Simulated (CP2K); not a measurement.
# C2H10BNSi (SMILES CBC(N)[SiH3]) at GFN1-xTB

What is the energy change on altering one bond length of C2H10BNSi at GFN1-xTB? 

The results are computed with CP2K 2026.2.

3 further runs of the same task are left out: 1 that didn't finish, 2 set aside as unsound or not needed.

## Step 1: The molecule

C2H10BNSi: 15 atoms, total charge 0, spin state singlet. As SMILES, `CBC(N)[SiH3]`. Geometry: a rough force-field guess. This is one conformer, not always the lowest.

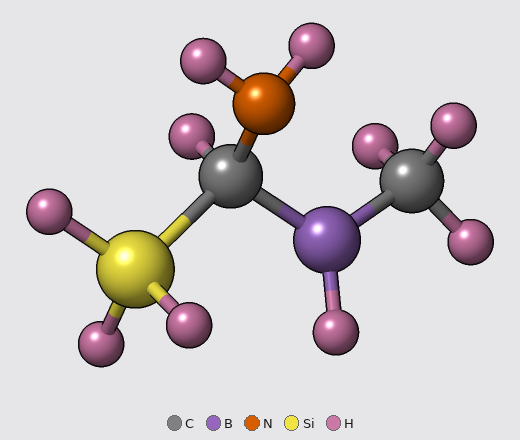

Viewed from a chosen angle; carbon grey, boron purple, nitrogen orange, silicon yellow, hydrogen pink.

## Step 2: The energy at GFN1-xTB

File molecule.inp:

```
&global
   project molecule
   run_type ENERGY
   print_level MEDIUM
&end global

&force_eval
   method Quickstep
   &dft
      &qs
         method XTB
         eps_default 1.0E-10
         &xtb
            gfn_type 1
            check_atomic_charges F
         &end xtb
      &end qs
      &poisson
         periodic NONE
         poisson_solver ANALYTIC
      &end poisson
      &scf
         scf_guess ATOMIC
         eps_scf 1.0E-07
         max_scf 80
         added_mos 8
         &diagonalization
            algorithm STANDARD
         &end diagonalization
         &mixing
            method BROYDEN_MIXING
            alpha 0.3
            nbuffer 8
         &end mixing
         &smear ON
            method FERMI_DIRAC
            electronic_temperature [K] 300
         &end smear
      &end scf
      &print
         &moments
            periodic F
            reference COM
            max_moment 1
         &end moments
         &mo ON
            energies T
            occupation_numbers T
            ndigits 6
            &each
               qs_scf 0
            &end each
            add_last NUMERIC
         &end mo
         &hirshfeld OFF
         &end hirshfeld
      &end print
   &end dft
   &subsys
      &cell
         abc 15.3 14.1 14
         periodic NONE
      &end cell
      &coord
         C     -1.917700     0.523700     1.054400
         B     -0.547200     0.810900     0.377700
         C      0.184100    -0.372300    -0.391600
         N      0.649800    -1.419800     0.562800
         Si     1.766900     0.292700    -1.217900
         H     -2.350800     1.538100     1.458100
         H     -1.850000    -0.173100     1.864400
         H     -2.635600     0.209600     0.268900
         H     -0.085800     1.923200     0.442400
         H     -0.447000    -0.780500    -1.145600
         H      1.062500    -2.186200     0.061900
         H     -0.284800    -1.864300     0.937700
         H      2.617800     0.876600    -0.192900
         H      2.421500    -0.773000    -1.903900
         H      1.394300     1.343900    -2.147100
      &end coord
      &topology
         &center_coordinates
         &end center_coordinates
      &end topology
   &end subsys
&end force_eval
```

Started as:

```sh
$ OMP_NUM_THREADS=1 cp2k.psmp molecule.inp > molecule.out
```

Standard output:

```text
CP2K| version string:                                       CP2K version 2026.2
 CP2K| Input file name                                              molecule.inp

 GLOBAL| Basis set file name                                           BASIS_SET
 GLOBAL| Potential file name                                           POTENTIAL
 GLOBAL| Coordinate file name                                      __STD_INPUT__
 GLOBAL| Method name                                                        CP2K
 GLOBAL| Project name                                                   molecule
 GLOBAL| Run type                                                         ENERGY
 GLOBAL| FFT library                                                       FFTW3
 GLOBAL| Diagonalization library                                       ScaLAPACK
 GLOBAL| Global print level                                               MEDIUM
 GLOBAL| Total number of message passing processes                             1
 GLOBAL| Number of threads for this process                                    1
 GLOBAL| CPU model name                          AMD EPYC 7R43 64-Core Processor

 CELL| Volume [angstrom^3]:                                          3020.220000
 CELL| Vector a [angstrom]:      15.300     0.000     0.000   |a| =    15.300000
 CELL| Vector b [angstrom]:       0.000    14.100     0.000   |b| =    14.100000
 CELL| Vector c [angstrom]:       0.000     0.000    14.000   |c| =    14.000000
 CELL| Angle (b,c), alpha [degree]:                                    90.000000
 CELL| Angle (a,c), beta  [degree]:                                    90.000000
 CELL| Angle (a,b), gamma [degree]:                                    90.000000
 CELL| Numerically orthorhombic:                                             YES
 CELL| Periodicity                                                          NONE

 GENERATE|  Preliminary Number of Bonds generated:                             0
 GENERATE|  Achieved consistency in connectivity generation.

 xTB| Parameter file                                             xTB1_parameters
 xTB| Basis expansion STO-NG                                                   6
 xTB| Basis expansion STO-NG for Hydrogen                                      4
 xTB| Repulsive pair potential accuracy                               0.1000E-09
 xTB| Repulsive enhancement factor                                      0.000000
 xTB| Halogen interaction potential                                            T
 xTB| Halogen interaction potential cutoff radius                         20.000
 xTB| Nonbonded interactions                                                   F
 xTB| vdW potential type:                                              DFTD3(BJ)
 xTB| D3 Dispersion: Parameter                                         dftd3.dat
 xTB| Huckel constants ks kp kd                        1.850     2.250     2.000
 xTB| Huckel constants ksp k2sh                                  2.080     2.850
 xTB| Mataga-Nishimoto exponent                                            2.000
 xTB| Repulsion potential exponent                                         1.500
 xTB| Coordination number scaling kcn(s) kcn(p) kc     0.006    -0.003    -0.005
 xTB| Electronegativity scaling                                           -0.007
 xTB| Halogen potential scaling kxr kx2                          1.300     0.440
 xTB| SCC mixer:                                                       AUTO
 xTB| tblite accuracy:                                                 1.000E+00
 xTB| tblite SCC mixer damping:                                            0.400
 xTB| tblite SCC mixer iterations:                                           250
 xTB| tblite SCC mixer memory:                                               250
 xTB| tblite SCC mixer solver:                                         GVD
 xTB| tblite SCC mixer omega0:                                         1.000E-02
 xTB| tblite SCC mixer min weight:                                     1.000E+00
 xTB| tblite SCC mixer max weight:                                     1.000E+05
 xTB| tblite SCC mixer weight factor:                                  1.000E-02

 vdW POTENTIAL|                                                   Pair Potential
 vdW POTENTIAL|          DFT-D3 (Version 3.1)
 vdW POTENTIAL|          Potential Form: S. Grimme et al, JCP 132: 154104 (2010)
 vdW POTENTIAL|          BJ Damping: S. Grimme et al, JCC 32: 1456 (2011)
 vdW POTENTIAL|          Cutoff Radius [Bohr]:                             15.00
 vdW POTENTIAL|          s6 Scaling Factor:                               1.0000
 vdW POTENTIAL|          a1 Damping Factor:                               0.6300
 vdW POTENTIAL|          s8 Scaling Factor:                               2.4000
 vdW POTENTIAL|          a2 Damping Factor:                               5.0000
 vdW POTENTIAL|          Cutoff for CN calculation:                   0.1000E-05

 ATOMIC KIND INFORMATION

  1. Atomic kind: C                                     Number of atoms:       2

     Orbital Basis Set                                             Carbon_STO-6G

       Number of orbital shell sets:                                           2
       Number of orbital shells:                                               2
       Number of primitive Cartesian functions:                               12
       Number of Cartesian basis functions:                                    4
       Number of spherical basis functions:                                    4
       Norm type:                                                              2

[... 136 lines left out ...]
  Step     Update method      Time    Convergence         Total energy    Change
[... 77 lines left out ...]
    77 Broy./Diag. 0.30E+00    0.0     0.00000017       -16.0486490190 -4.78E-08
    78 Broy./Diag. 0.30E+00    0.0     0.00000038       -16.0486490794 -6.04E-08
    79 Broy./Diag. 0.30E+00    0.0     0.00000002       -16.0486491330 -5.36E-08

  *** SCF run converged in    79 steps ***

  Core Hamiltonian energy:                                    -16.24651439960670
  Repulsive potential energy:                                   0.18084285839243
  Electronic energy:                                            0.02145595629557
  DFTB3 3rd order energy:                                       0.00088437203401
  Dispersion energy:                                           -0.00531792008875
  Correction for halogen bonding:                               0.00000000000000
  Electronic entropic energy:                                  -0.00000000000000
  Fermi energy:                                                -0.30961090247485

  Total energy:                                               -16.04864913297344
  Total energy (extrapolated to T->0):                        -16.04864913297344

 MULLIKEN POPULATION ANALYSIS

  # Atom   Element   Kind        Atomic population                    Net charge
       1     C          1                 4.179430                     -0.179430
       3     C          1                 4.074271                     -0.074271
       2     B          2                 2.750987                      0.249013
[... 11 lines of this table left out ...]
      15     H          5                 1.077110                     -0.077110
 # Total charge                          30.000000                      0.000000

 TB_DIPOLE| Dipole type                                             non-periodic
 TB_DIPOLE| Ref. Point [Bohr]      15.16455215      13.55009063      13.17727411
 TB_DIPOLE| Moment [a.u.]          -0.49707835      -0.32977148      -0.08638607
 TB_DIPOLE| Moment [Debye]         -1.26344702      -0.83819542      -0.21957146
 TB_DIPOLE| Derivative [a.u.]       0.00000000       0.00000000       0.00000000

 MO| EIGENVALUES AND OCCUPATION NUMBERS
 MO|
 MO|  Index      Eigenvalue [a.u.]        Eigenvalue [eV]             Occupation
 MO|      1              -0.741840             -20.186482               2.000000
 MO|      2              -0.638786             -17.382257               2.000000
 MO|      3              -0.627095             -17.064119               2.000000
[... 19 lines of this table left out ...]
 MO|     23              -0.078139              -2.126282               0.000000
 MO| Sum:                                                              30.000000
 MO| E(Fermi):           -0.309611 a.u.         -8.424941 eV
 MO| Band gap:            0.125270 a.u.          3.408767 eV

 ENERGY| Total FORCE_EVAL ( QS ) energy [hartree]            -16.048649132973445

 MEMORY| Estimated peak process memory [MiB]                                 201

 -------------------------------------------------------------------------------
 ----                             MULTIGRID INFO                            ----
 -------------------------------------------------------------------------------
 total grid count     :          4970              cutoff [a.u.]            1.00

 -------------------------------------------------------------------------------
 -                                                                             -
 -                                T I M I N G                                  -
 -                                                                             -
 -------------------------------------------------------------------------------
 SUBROUTINE                       CALLS  ASD         SELF TIME        TOTAL TIME
                                MAXIMUM       AVERAGE  MAXIMUM  AVERAGE  MAXIMUM
 CP2K                                 1  1.0    0.007    0.007    0.297    0.297
 qs_energies                          1  2.0    0.000    0.000    0.195    0.195
 scf_env_do_scf                       1  3.0    0.000    0.000    0.188    0.188
 scf_env_do_scf_inner_loop           79  4.0    0.003    0.003    0.188    0.188
 qs_scf_new_mos                      79  5.0    0.001    0.001    0.149    0.149
 qs_init_subsys                       1  2.0    0.002    0.002    0.093    0.093
 calculate_dm_sparse                 80  6.0    0.000    0.000    0.081    0.081
 cp_dbcsr_plus_fm_fm_t               80  7.0    0.001    0.001    0.081    0.081
 qs_dispersion_pairpot_init           1  3.0    0.080    0.080    0.080    0.080
 dbcsr_multiply_generic              80  8.0    0.003    0.003    0.061    0.061
 eigensolver                         80  6.0    0.005    0.005    0.043    0.043
 make_m2s                           160  9.0    0.002    0.002    0.033    0.033
 cp_fm_syevd                         80  7.0    0.000    0.000    0.031    0.031
 qs_ks_update_qs_env                 79  5.0    0.000    0.000    0.027    0.027
 dbcsr_complete_redistribute        241  8.3    0.014    0.014    0.025    0.025
 -------------------------------------------------------------------------------

 -------------------------------------------------------------------------------
```

Wall time 1.4 s (1 thread of AMD EPYC 7R43 (Zen 3), shared host); peak memory 0.19 GiB.

[end of part 1 of 2]
